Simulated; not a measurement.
## Geometry relaxation of SiO2 (charge +1)

The run: geometry relaxation of SiO2, charge +1, multiplicity 2. Method and program: B3LYP/def2-SVP, UKS.

The geometry comes from this level: PBE0-D4/def2-TZVP. Figures and captions count atoms from 1; the log counts them from 0 in places.

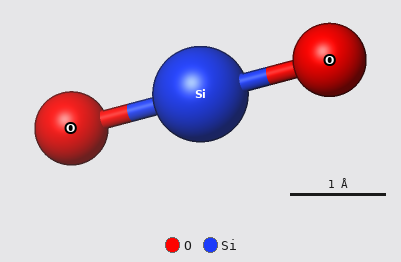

**Figure 1.** The structure as given in the input (ball-and-stick view, seen at a tilt).

Summary:

```csv
quantity,value
outcome,converged
total energy,−439.289225 hartree
basis functions,46
largest force,0.002 eV/Å
⟨S²⟩,0.798
SCF solution under orbital rotations,stable
hardware,"1 thread of Arm Neoverse V2, 24 GiB of memory available, shared host"
wall time,29 s
peak memory,0.12 GiB
```

Input file:
```yaml
crystal:
  periodic: [false, false, false]
  atoms:
    - symbol: O
      position_ang: [0.697730, 1.229600, 0.518760]
    - symbol: Si
      position_ang: [-0.000010, 0.000000, -0.000000]
    - symbol: O
      position_ang: [-0.697730, -1.229610, -0.518760]
basis:
  gaussian:
    orbitals: def2-SVP
total_charge: 1
magnetization:
  spin_polarized: true
  initial_magnetization: 1
hamiltonian:
  xc: {name: B3LYP}
relax: {}
```

Command:
```bash
dft run molecule.yaml --threads 1 --pin off --max-ram 3480MiB --events-out events.jsonl --progress --plain --runs-dir runs
```

Output:
```
The last accepted step is kept in runs//last_step.txt (removed where the run ends without a failure and the disk answers)
Functional definition: B3LYP
  name "B3LYP"
  parameter a0 = 0.2
  parameter ax = 0.72
  parameter ac = 0.81
  exchange = (1 - a0 - ax)*slater_x + ax*b88_x + a0*exact_x
  correlation = (1 - ac)*vwn_rpa_c + ac*lyp_c
449 factors; integrals over basis functions are off by at most 3.4e-4 eV
mean field evaluation 1: about -11934.9911 eV, gradient 6.8e1 eV
mean field evaluation 2: about -11872.4475 eV, gradient 1.3e2 eV
mean field evaluation 4: about -11953.4895 eV, gradient 2.2e0 eV
mean field evaluation 8: about -11953.5135 eV, gradient 8.1e-2 eV
mean field evaluation 16: about -11953.5135 eV, gradient 1.9e-5 eV
mean field evaluation 32: about -11953.4095 eV, gradient 1.4e0 eV
mean field -11953.51349864 eV, -439.2835186927 hartree, gradient 4.5e-6 eV, S^2 0.788387; 5 other end points of the search recorded, 0 dependent functions left out
the calculation of the forces begins
reference -11953.51364535 eV, -439.2835240842 hartree; 15, 14 occupied and 31, 32 virtual orbitals, 449 factors
relax step   1: F+E_penalty+E_count = -11953.51349864 eV  Δ(F+E_penalty+E_count) = +0.000e0 eV  max|allowed force component| = 2.478e0 eV/Å  Δτ_max = 0.0000 Å  (215 SCF iters, accepted)
these checks for a lower state are left out or cut short: starts, cluster_reference, orbital_swaps, neighbouring_geometries, increment
449 factors; integrals over basis functions are off by at most 3.5e-4 eV
mean field -11953.63000695 eV, -439.2878002938 hartree, gradient 7.8e-6 eV, S^2 0.792669; 0 other end points of the search recorded, 0 dependent functions left out
the calculation of the forces begins
reference -11953.63015386 eV, -439.2878056929 hartree; 15, 14 occupied and 31, 32 virtual orbitals, 449 factors
relax step   2: F+E_penalty+E_count = -11953.63000695 eV  Δ(F+E_penalty+E_count) = -1.165e-1 eV  max|allowed force component| = 1.173e0 eV/Å  Δτ_max = 0.0263 Å  (109 SCF iters, accepted)
these checks for a lower state are left out or cut short: starts, cluster_reference, orbital_swaps, neighbouring_geometries, increment
449 factors; integrals over basis functions are off by at most 3.6e-4 eV
mean field -11953.66820597 eV, -439.2892040820 hartree, gradient 9.2e-6 eV, S^2 0.797122; 0 other end points of the search recorded, 0 dependent functions left out
the calculation of the forces begins
reference -11953.66835323 eV, -439.2892094939 hartree; 15, 14 occupied and 31, 32 virtual orbitals, 449 factors
relax step   3: F+E_penalty+E_count = -11953.66820597 eV  Δ(F+E_penalty+E_count) = -3.820e-2 eV  max|allowed force component| = 1.158e-1 eV/Å  Δτ_max = 0.0247 Å  (107 SCF iters, accepted)
these checks for a lower state are left out or cut short: starts, cluster_reference, orbital_swaps, neighbouring_geometries, increment
449 factors; integrals over basis functions are off by at most 3.7e-4 eV
mean field evaluation 64: about -11953.6702 eV, gradient 2.5e-1 eV
mean field -11953.66862044 eV, -439.2892193136 hartree, gradient 3.8e-6 eV, S^2 0.797690; 0 other end points of the search recorded, 0 dependent functions left out
the calculation of the forces begins
reference -11953.66876776 eV, -439.2892247275 hartree; 15, 14 occupied and 31, 32 virtual orbitals, 449 factors
relax step   4: F+E_penalty+E_count = -11953.66862044 eV  Δ(F+E_penalty+E_count) = -4.145e-4 eV  max|allowed force component| = 2.022e-3 eV/Å  Δτ_max = 0.0030 Å  (109 SCF iters, accepted)
449 factors; integrals over basis functions are off by at most 3.7e-4 eV
mean field evaluation 96: about -11953.5834 eV, gradient 2.7e0 eV
```

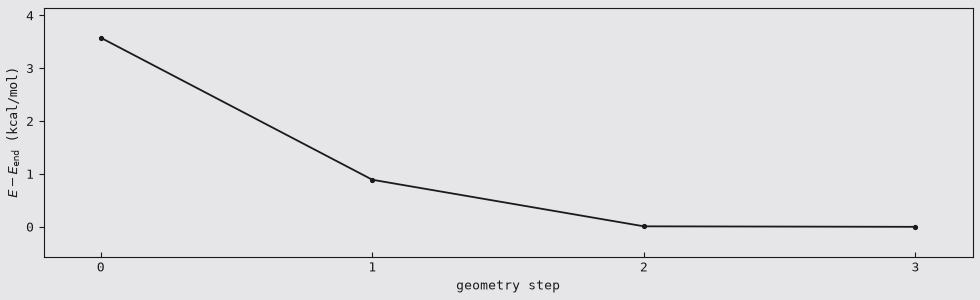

**Figure 2.** Progress of the relaxation, step by step (the first geometry is step 0 here and step 1 in the log).

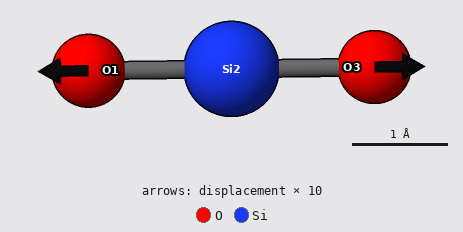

**Figure 3.** The starting structure with the displacements as black arrows, magnified 10 times (ball-and-stick view, seen at a tilt). The two geometries are laid on each other by the best rigid fit. Over 3 geometry steps the energy falls by 3.58 kcal/mol. The largest force component goes from 2.5 to 0.002 eV/Å. The largest moves after the best rigid fit, 0.054 Å, are those of O1 and O3. Si stays in place. Distances before and after: O1–Si2 1.506 → 1.560 Å. (Atoms are counted from 1 in the order of the input.)

```
mean field -11953.66862044 eV, -439.2892193136 hartree, gradient 3.8e-6 eV, S^2 0.797690; 6 other end points of the search recorded, 0 dependent functions left out
the calculation of the forces begins
reference -11953.66876776 eV, -439.2892247275 hartree; 15, 14 occupied and 31, 32 virtual orbitals, 449 factors
Total energy: -11953.66876776 eV, -439.2892247275 hartree
Atom 0 at     0.722724     1.273649     0.537344 Å, force    -0.001153    -0.002012    -0.000851 eV/Å
Atom 1 at    -0.000008    -0.000001    -0.000000 Å, force     0.000017    -0.000009    -0.000000 eV/Å
Atom 2 at    -0.722726    -1.273658    -0.537344 Å, force     0.001136     0.002022     0.000851 eV/Å
Dipole moment:    -0.000008     0.000004     0.000000 e Å
```

Trajectory as extended XYZ (Å, eV, eV/Å), 4 frames, from step=1 to step=4:
```
3
Properties=species:S:1:pos:R:3:forces:R:3 step=1 energy=-11953.51350
O     0.6977    1.2296    0.5188    1.4059   2.4776   1.0453
Si    0.0000    0.0000    0.0000    0.0000   0.0000   0.0000
O    -0.6977   -1.2296   -0.5188   -1.4059  -2.4776  -1.0453
3
Properties=species:S:1:pos:R:3:forces:R:3 step=2 energy=-11953.63001
O     0.7099    1.2511    0.5278    0.6658   1.1734   0.4951
Si    0.0000    0.0000    0.0000    0.0000   0.0000   0.0000
O    -0.7099   -1.2511   -0.5278   -0.6659  -1.1734  -0.4951
3
Properties=species:S:1:pos:R:3:forces:R:3 step=3 energy=-11953.66821
O     0.7213    1.2712    0.5363    0.0657   0.1158   0.0489
Si    0.0000    0.0000    0.0000    0.0000   0.0000   0.0000
O    -0.7213   -1.2712   -0.5363   -0.0657  -0.1158  -0.0489
3
Properties=species:S:1:pos:R:3:forces:R:3 step=4 energy=-11953.66862
O     0.7227    1.2736    0.5373   -0.0012  -0.0020  -0.0009
Si    0.0000    0.0000    0.0000    0.0000   0.0000   0.0000
O    -0.7227   -1.2737   -0.5373    0.0011   0.0020   0.0009
```

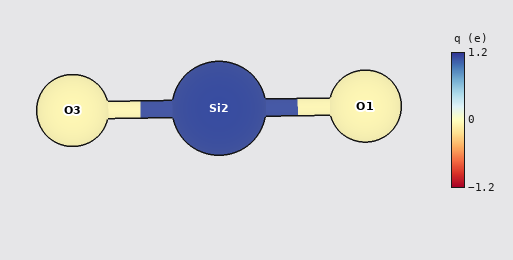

**Figure 4.** Mulliken charges, as the colour of each atom (ball-and-stick view, seen at an oblique angle; atoms are numbered from 1 in the order of the input). By element: O −0.06 and Si +1.11 e.
